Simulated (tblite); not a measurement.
## C2H13FSi5: geometry relaxation (part 1 of 4)

C2H13FSi5, SMILES CC[Si]1(F)[SiH2][SiH2][SiH2][SiH2]1, computed with GFN2-xTB geometry optimisation, gas phase (tblite 0.8.0).

It belongs to a series of runs on one base structure; here: constitutional isomer.

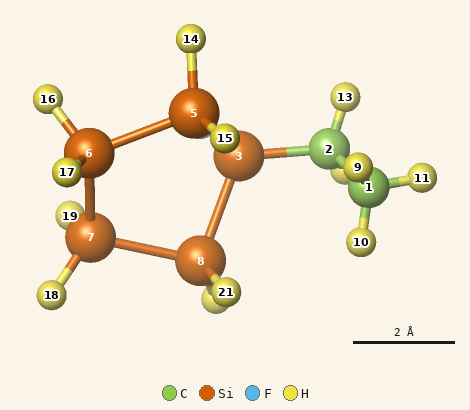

**Figure 1.** The structure as given in the input (ball-and-stick view, seen at a tilt; atoms are numbered from 1 in the order of the input).

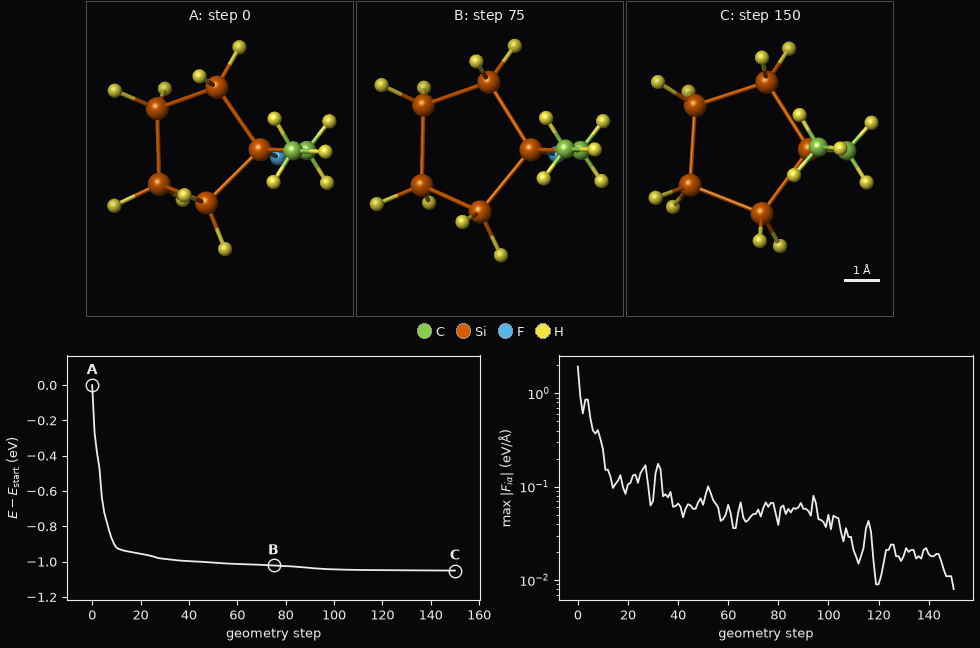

**Figure 2.** Frames of the relaxation (ball-and-stick view, seen at a tilt) above the curves, on which the letters mark them (steps are counted from 0).

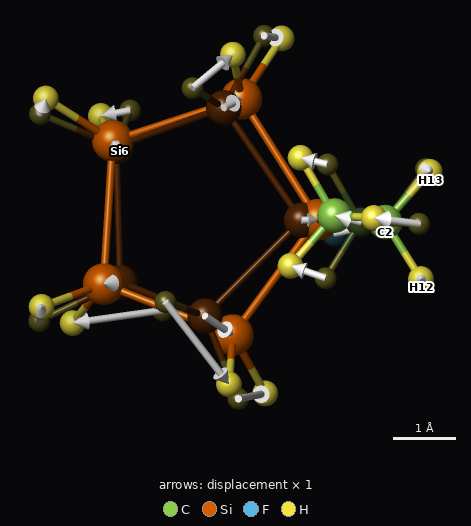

**Figure 3.** Start (faint) and end (solid) with the displacements as white arrows, at true length (ball-and-stick view, seen at a tilt). The two geometries are laid on each other by the best rigid fit. H21 moves most after the best rigid fit: 1.84 Å. By element the largest moves are H 1.84 Å, F 0.91 Å, Si 0.86 Å, C 0.46 Å. Among the contacts that change: Si6–Si7 2.215 → 2.340 Å, Si3–Si5 2.220 → 2.343 Å, Si3–Si8 2.235 → 2.344 Å, C2–Si3 1.817 → 1.908 Å. Among the angles that change: Si5–Si3–Si8 99.9° → 110.0°, H20–Si8–H21 113.0° → 103.4°, C2–Si3–F4 112.3° → 102.8°. Over 150 geometry steps the energy falls by 1.050 eV. The largest force component goes from 1.9 to 0.008 eV/Å. (Atoms are counted from 1 in the order of the input.)

These pictures come from the run below.

The input
```
{"job": {"kind": "relax", "xc": "GFN2-xTB", "basis": "xTB"}, "charge": 0, "multiplicity": 1}
C      2.896200     0.169900     0.622700
C      2.288400    -0.197500    -0.715300
Si     0.472900    -0.249600    -0.766200
F     -0.114900    -0.884600    -2.233600
Si    -0.538200     1.697800    -0.427300
Si    -2.673300     1.054000    -0.136500
Si    -2.632800    -1.116400     0.301700
Si    -0.475000    -1.461600     0.854600
H      2.612600     1.204300     0.905600
H      2.665000    -0.571700     1.417600
H      3.994200     0.136600     0.470000
H      2.672900    -1.226900    -0.955300
H      2.683800     0.506800    -1.437700
H     -0.476500     2.593900    -1.612900
H     -0.097300     2.368000     0.797900
H     -3.348300     1.298000    -1.398600
H     -3.284800     1.860800     0.926000
H     -3.546800    -1.511500     1.373800
H     -2.857200    -1.918200    -0.912200
H     -0.101700    -2.869300     0.757600
H     -0.148100    -0.865500     2.167500
```

The first line tells a small driver script what to run in tblite; the rest is the geometry in Å.

Command:
```bash
OMP_NUM_THREADS=1 python <driver script> task.json out
```

What the program printed
```
step      E/eV     max force
  0    -659.71080    2.271
  1    -659.98137    0.991
  2    -660.09328    0.683
  3    -660.18034    0.997
  4    -660.34649    1.005
  5    -660.43242    0.587
  6    -660.48374    0.447
  7    -660.53407    0.421
  8    -660.57657    0.456
  9    -660.60886    0.385
 10    -660.63024    0.273
 11    -660.63844    0.166
 12    -660.64304    0.159
 13    -660.64731    0.136
 14    -660.65032    0.120
 15    -660.65281    0.137
 16    -660.65531    0.125
 17    -660.65805    0.139
 18    -660.66066    0.114
 19    -660.66286    0.095
 20    -660.66483    0.125
 21    -660.66721    0.131
 22    -660.67018    0.134
 23    -660.67330    0.135
 24    -660.67644    0.126
 25    -660.68004    0.142
 26    -660.68429    0.165
 27    -660.68854    0.178
 28    -660.69153    0.112
 29    -660.69312    0.077
 30    -660.69430    0.083
 31    -660.69571    0.139
 32    -660.69744    0.178
 33    -660.69942    0.159
 34    -660.70130    0.092
 35    -660.70275    0.092
 36    -660.70382    0.080
 37    -660.70475    0.093
 38    -660.70572    0.075
 39    -660.70675    0.078
 40    -660.70768    0.077
 41    -660.70837    0.062
 42    -660.70890    0.051
 43    -660.70941    0.069
 44    -660.71000    0.079
 45    -660.71075    0.076
 46    -660.71161    0.061
 47    -660.71245    0.064
 48    -660.71323    0.071
 49    -660.71405    0.080
 50    -660.71505    0.082
 51    -660.71621    0.087
 52    -660.71737    0.102
 53    -660.71838    0.089
 54    -660.71929    0.072
 55    -660.72021    0.066
 56    -660.72104    0.068
 57    -660.72167    0.061
 58    -660.72218    0.060
 59    -660.72273    0.061
 60    -660.72337    0.065
 61    -660.72402    0.055
 62    -660.72455    0.043
 63    -660.72494    0.040
 64    -660.72526    0.053
 65    -660.72559    0.068
 66    -660.72597    0.054
 67    -660.72651    0.046
 68    -660.72709    0.056
 69    -660.72772    0.061
 70    -660.72825    0.057
 71    -660.72875    0.051
 72    -660.72930    0.066
 73    -660.72999    0.063
 74    -660.73075    0.061
 75    -660.73148    0.069
 76    -660.73223    0.062
 77    -660.73312    0.082
 78    -660.73410    0.081
 79    -660.73488    0.054
 80    -660.73539    0.047
 81    -660.73581    0.069
 82    -660.73637    0.072
 83    -660.73768    0.057
 84    -660.73859    0.059
 85    -660.73962    0.067
 86    -660.74051    0.074
 87    -660.74157    0.077
 88    -660.74277    0.092
 89    -660.74416    0.093
 90    -660.74563    0.078
 91    -660.74700    0.065
 92    -660.74810    0.059
 93    -660.74904    0.057
 94    -660.74945    0.098
 95    -660.75067    0.068
 96    -660.75137    0.047
 97    -660.75242    0.050
 98    -660.75274    0.050
 99    -660.75342    0.043
100    -660.75393    0.052
101    -660.75443    0.042
102    -660.75488    0.052
103    -660.75525    0.051
104    -660.75553    0.047
105    -660.75582    0.035
106    -660.75618    0.034
107    -660.75652    0.039
108    -660.75682    0.030
109    -660.75709    0.030
110    -660.75728    0.027
111    -660.75740    0.022
112    -660.75747    0.016
113    -660.75753    0.019
114    -660.75761    0.023
115    -660.75777    0.037
116    -660.75796    0.044
117    -660.75816    0.033
118    -660.75828    0.017
119    -660.75833    0.011
120    -660.75836    0.012
121    -660.75839    0.013
122    -660.75843    0.017
123    -660.75851    0.023
124    -660.75862    0.022
125    -660.75875    0.029
126    -660.75884    0.026
127    -660.75891    0.019
128    -660.75899    0.020
129    -660.75909    0.020
130    -660.75920    0.021
131    -660.75930    0.023
132    -660.75939    0.021
133    -660.75950    0.023
134    -660.75960    0.023
135    -660.75970    0.018
136    -660.75980    0.020
137    -660.75988    0.019
138    -660.75996    0.028
139    -660.76004    0.024
140    -660.76011    0.021
141    -660.76021    0.019
142    -660.76029    0.023
143    -660.76037    0.021
144    -660.76043    0.021
145    -660.76048    0.016
146    -660.76052    0.013
147    -660.76056    0.014
148    -660.76060    0.014
149    -660.76063    0.011
150    -660.76065    0.008
```

Trajectory as extended XYZ (Å, eV, eV/Å), 39 of the 151 frames kept, from step=0 to step=150
```
21
Properties=species:S:1:pos:R:3:forces:R:3 step=0 energy=-659.71080
C     2.8962    0.1699    0.6227    0.6740   0.0960   0.3310
C     2.2884   -0.1975   -0.7153    1.9240  -1.1700  -0.2910
Si    0.4729   -0.2496   -0.7662   -0.7990  -0.7710  -1.4410
F    -0.1149   -0.8846   -2.2336    0.6210   0.4740   0.9910
Si   -0.5382    1.6978   -0.4273    0.0190   1.9360  -0.6420
Si   -2.6733    1.0540   -0.1365   -1.0180   1.4450  -0.1000
Si   -2.6328   -1.1164    0.3017   -0.8870  -1.5640   0.3140
Si   -0.4750   -1.4616    0.8546    0.2780  -1.1920   0.9420
H     2.6126    1.2043    0.9056    0.1170  -0.7690   0.0900
H     2.6650   -0.5717    1.4176   -0.1010   0.7030  -0.4740
H     3.9942    0.1366    0.4700   -0.4830   0.1980   0.3870
H     2.6729   -1.2269   -0.9553   -0.1100   0.8620  -0.1430
H     2.6838    0.5068   -1.4377    0.1740  -0.0830  -0.3570
H    -0.4765    2.5939   -1.6129    0.1550   0.0630   0.4310
H    -0.0973    2.3680    0.7979    0.2170   0.1490  -0.1210
H    -3.3483    1.2980   -1.3986   -0.3640   0.1910  -0.1130
H    -3.2848    1.8608    0.9260   -0.2000   0.0000  -0.1200
H    -3.5468   -1.5115    1.3738   -0.1720  -0.1660  -0.1080
H    -2.8572   -1.9182   -0.9122   -0.2340   0.0010   0.1880
H    -0.1017   -2.8693    0.7576    0.1260  -0.1460   0.3540
H    -0.1481   -0.8655    2.1675    0.0620  -0.2580  -0.1190
21
Properties=species:S:1:pos:R:3:forces:R:3 step=4 energy=-660.34649
C     2.9382    0.1628    0.6068   -0.0350  -0.0290  -0.1350
C     2.3650   -0.2293   -0.7422   -0.3140   0.0790  -0.2320
Si    0.4614   -0.2586   -0.7834    0.3330   0.4030   0.8580
F    -0.0584   -0.8628   -2.1997    0.0710  -0.0940  -0.2870
Si   -0.5503    1.8147   -0.4696   -0.2140  -0.6240   0.1420
Si   -2.7442    1.1259   -0.1491    0.1370  -0.4130  -0.0440
Si   -2.6845   -1.1912    0.3326    0.1430   0.5580   0.0400
Si   -0.4712   -1.5552    0.9036   -0.1510   0.0850  -0.4900
H     2.6145    1.1401    0.9210   -0.1440   0.4560  -0.0800
H     2.6414   -0.5136    1.3903   -0.0850  -0.4230   0.1610
H     4.0139    0.1676    0.5342    0.3820   0.0120   0.1420
H     2.7269   -1.2177   -1.0055    0.2350  -0.1140  -0.1430
H     2.7254    0.4794   -1.4880    0.1510  -0.0930  -0.1050
H    -0.4426    2.6743   -1.6178    0.1840   0.5640  -0.2280
H    -0.0557    2.4044    0.7801    0.1250   0.1930  -0.1850
H    -3.4248    1.3362   -1.4298   -0.2590   0.1420   0.1300
H    -3.3469    1.8907    0.9386   -0.2730   0.0920  -0.0640
H    -3.6143   -1.5582    1.3896   -0.2690  -0.2030  -0.0160
H    -2.9076   -1.9409   -0.9061   -0.2460  -0.0940   0.1100
H    -0.0644   -2.9455    0.8217    0.1540  -0.2700   0.3160
H    -0.1308   -0.9062    2.1722    0.0740  -0.2280   0.1090
21
Properties=species:S:1:pos:R:3:forces:R:3 step=8 energy=-660.57657
C     2.9609    0.1620    0.5966    0.0080   0.0220   0.0480
C     2.4006   -0.2378   -0.7759    0.3330   0.0230   0.2050
Si    0.5014   -0.2252   -0.7114    0.0470  -0.1760  -0.3590
F     0.0087   -0.8428   -2.1786    0.1660   0.1640   0.3200
Si   -0.5825    1.8271   -0.4990    0.1230   0.2210  -0.1770
Si   -2.7848    1.1216   -0.1591   -0.0820   0.1300   0.0340
Si   -2.7141   -1.1689    0.3601   -0.1170  -0.1720   0.0290
Si   -0.4821   -1.6153    0.8753    0.0910  -0.0630   0.1170
H     2.6023    1.1518    0.8992    0.0860  -0.1430  -0.1970
H     2.6249   -0.5357    1.3721    0.1410   0.0470  -0.2330
H     4.0573    0.1860    0.5980   -0.2810  -0.0510  -0.0310
H     2.7922   -1.2230   -1.0581   -0.1120   0.0970   0.1230
H     2.7749    0.4489   -1.5393   -0.0210   0.0560   0.0720
H    -0.3918    2.7982   -1.6205   -0.0260  -0.2100   0.4040
H    -0.0139    2.4605    0.7216   -0.1170   0.0200  -0.2780
H    -3.5204    1.3856   -1.4155   -0.0660   0.0010   0.2490
H    -3.4304    1.9162    0.9175    0.0030  -0.1300  -0.2690
H    -3.6933   -1.6190    1.3812    0.1230   0.0620  -0.2340
H    -2.9859   -1.9626   -0.8657   -0.1170   0.1260   0.2530
H    -0.0203   -3.0228    0.9223   -0.0980   0.2510   0.0940
H    -0.1128   -0.9878    2.1784   -0.0830  -0.2750  -0.1700
21
Properties=species:S:1:pos:R:3:forces:R:3 step=12 energy=-660.64304
C     2.9670    0.1637    0.5956    0.0550  -0.0170  -0.0550
C     2.4274   -0.2333   -0.7711   -0.0640   0.0050  -0.0590
Si    0.5270   -0.2241   -0.7069    0.0040   0.0120   0.0360
F     0.0427   -0.8257   -2.1553    0.0190  -0.0440  -0.1520
Si   -0.5818    1.8252   -0.5186    0.0100  -0.1280   0.0500
Si   -2.7882    1.1221   -0.1602    0.0940  -0.0120  -0.0260
Si   -2.7193   -1.1663    0.3707    0.1030   0.0070   0.0020
Si   -0.4812   -1.6253    0.8636   -0.0170   0.0510  -0.0420
H     2.6054    1.1524    0.8699    0.0080  -0.0070   0.0380
H     2.6352   -0.5482    1.3484   -0.0110   0.0320   0.0390
H     4.0519    0.1838    0.6091    0.1300   0.0090  -0.0300
H     2.7997   -1.2194   -1.0535    0.0240  -0.0430   0.0660
H     2.7887    0.4514   -1.5401    0.0530   0.0760   0.0510
H    -0.3803    2.8142   -1.5811   -0.0130   0.0250  -0.0460
H    -0.0183    2.4823    0.6720   -0.0430   0.0670   0.0150
H    -3.5583    1.3988   -1.3788   -0.0950  -0.0160   0.0150
H    -3.4567    1.9102    0.8811   -0.0470   0.0260   0.0190
H    -3.7037   -1.6286    1.3539   -0.0310   0.0250   0.0490
H    -3.0266   -1.9557   -0.8273   -0.1050  -0.0130  -0.0510
H    -0.0212   -3.0156    0.9613   -0.0500  -0.0100  -0.0190
H    -0.1183   -1.0450    2.1668   -0.0250  -0.0450   0.1000
21
Properties=species:S:1:pos:R:3:forces:R:3 step=16 energy=-660.65531
C     2.9795    0.1626    0.5900    0.0070   0.0230   0.0570
C     2.4311   -0.2315   -0.7750    0.0770   0.0050   0.0620
Si    0.5322   -0.2288   -0.7136    0.0250  -0.0330  -0.0710
F     0.0580   -0.8274   -2.1736    0.0540   0.0090   0.0080
Si   -0.5757    1.8121   -0.5183   -0.0010   0.1030  -0.0280
Si   -2.7798    1.1233   -0.1635   -0.1040  -0.0210   0.0210
Si   -2.7108   -1.1696    0.3711   -0.1160   0.0190  -0.0430
Si   -0.4795   -1.6204    0.8604    0.0200  -0.0270   0.0530
H     2.6124    1.1483    0.8699    0.0630   0.0310   0.0090
H     2.6398   -0.5418    1.3478    0.0600  -0.0070   0.0100
H     4.0689    0.1839    0.6022   -0.0480  -0.0090  -0.0310
H     2.8039   -1.2236   -1.0399    0.0210   0.0400  -0.0520
H     2.8014    0.4658   -1.5296    0.0130  -0.0540  -0.0120
H    -0.3827    2.8141   -1.5766   -0.0170  -0.0460  -0.0240
H    -0.0308    2.5000    0.6646   -0.0250   0.0070   0.0260
H    -3.5844    1.3959   -1.3642   -0.0150  -0.0320   0.0200
H    -3.4677    1.9105    0.8730    0.0320  -0.0170  -0.0070
H    -3.7061   -1.6210    1.3552    0.0410   0.0480   0.0190
H    -3.0573   -1.9534   -0.8259   -0.0370   0.0210   0.0120
H    -0.0344   -3.0137    0.9628   -0.0260  -0.0430  -0.0450
H    -0.1268   -1.0683    2.1827   -0.0240  -0.0160   0.0150
21
Properties=species:S:1:pos:R:3:forces:R:3 step=20 energy=-660.66483
C     2.9932    0.1663    0.5956    0.0030  -0.0060  -0.0250
C     2.4460   -0.2292   -0.7687   -0.0510   0.0000  -0.0200
Si    0.5425   -0.2347   -0.7258   -0.0150   0.0640   0.1060
F     0.0867   -0.8288   -2.1931    0.0500   0.0100   0.0400
Si   -0.5762    1.8165   -0.5209   -0.0720  -0.0500   0.0070
Si   -2.7923    1.1190   -0.1638    0.0540   0.0350  -0.0240
Si   -2.7243   -1.1663    0.3629    0.0730  -0.0190   0.0300
Si   -0.4792   -1.6227    0.8644   -0.0830  -0.0080  -0.0620
H     2.6341    1.1549    0.8751    0.0360   0.0140   0.0070
H     2.6583   -0.5386    1.3540    0.0470  -0.0010   0.0250
H     4.0806    0.1831    0.5915    0.0290   0.0000   0.0330
H     2.8180   -1.2192   -1.0419    0.0380   0.0160   0.0030
H     2.8187    0.4650   -1.5247    0.0030  -0.0140  -0.0060
H    -0.3882    2.8092   -1.5866   -0.0140  -0.0230  -0.0330
H    -0.0473    2.5187    0.6653   -0.0290  -0.0390  -0.0330
H    -3.6155    1.3858   -1.3503   -0.0120  -0.0140  -0.0320
H    -3.4725    1.9100    0.8697    0.0120   0.0100   0.0500
H    -3.7025   -1.6037    1.3664    0.0020   0.0240   0.0400
H    -3.0969   -1.9488   -0.8250   -0.0190   0.0010   0.0030
H    -0.0523   -3.0266    0.9527   -0.0340   0.0190  -0.0430
H    -0.1399   -1.0930    2.2027   -0.0190  -0.0190  -0.0670
```

Cost: the GFN2-xTB geometry optimisation behind this (21 atoms in its input) took 2.1 s (wall time) on one thread of Arm Neoverse V1, with a peak memory of 0.18 GiB. The host was shared with other jobs, which can slow a run.
